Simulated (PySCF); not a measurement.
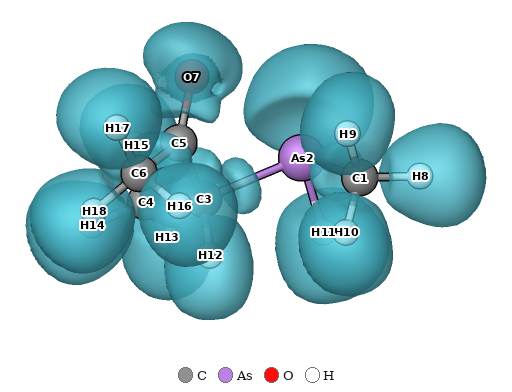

*C$_{5}$H$_{11}$AsO (SMILES C[AsH][C@H](C)C(C)=O). Isosurface of the ELF at 0.75 (cyan), seen from one side. Only the valence region is drawn (cores and ρ < 0.01 e/Å³ removed).*

Geometry: GFN2-xTB.

The calculation used B3LYP/def2-SVPD, SCF density, gas phase (PySCF).

Input

```
{"job": {"kind": "uv", "xc": "B3LYP", "basis": "def2-SVPD", "nstates": 8, "ntriplets": 3}, "charge": 0, "multiplicity": 1}
C      2.125097     0.386768     1.311645
As     1.620490     0.974137    -0.501028
C     -0.029497    -0.157121    -0.643075
C     -0.603678    -0.077062    -2.058199
C     -0.986087     0.473482     0.321863
C     -1.897524    -0.452446     1.080732
O     -0.994813     1.672886     0.480199
H      3.169586     0.628430     1.506080
H      1.514488     0.918600     2.041100
H      1.983297    -0.685972     1.442127
H      2.480533    -0.068198    -1.190843
H      0.159211    -1.204541    -0.381895
H      0.139467    -0.415262    -2.781404
H     -1.495536    -0.696823    -2.158294
H     -0.865906     0.954741    -2.291360
H     -1.299084    -1.039339     1.777266
H     -2.639409     0.114889     1.637040
H     -2.389393    -1.140846     0.396390
```

Launched as:

```sh
OMP_NUM_THREADS=1 python probes_run.py task.json out
```

**Describe the localisation domains.**

The ELF exceeds this value in two regions between bonded As–C atoms (shared pairs), three regions between bonded C–C atoms (shared pairs), eleven regions around hydrogen nuclei, one region on O in which the atom's valence shell and bonds are merged and one lobe on As, pointing away from the bonds (lone pairs).

Values along some short contacts:
C–O (1.21 Å): the ELF peaks at about 0.85 between the atoms (a multiple bond). C–C (1.50 Å): the ELF peaks at about 0.95 between the atoms (localised, covalent bonding).

Timing: the TDDFT B3LYP/def2-SVPD run behind this (18 atoms in its input) took 2.1 min on one thread of Arm Neoverse N1, with a peak memory of 1 GiB. The host was shared, so the time is rough.
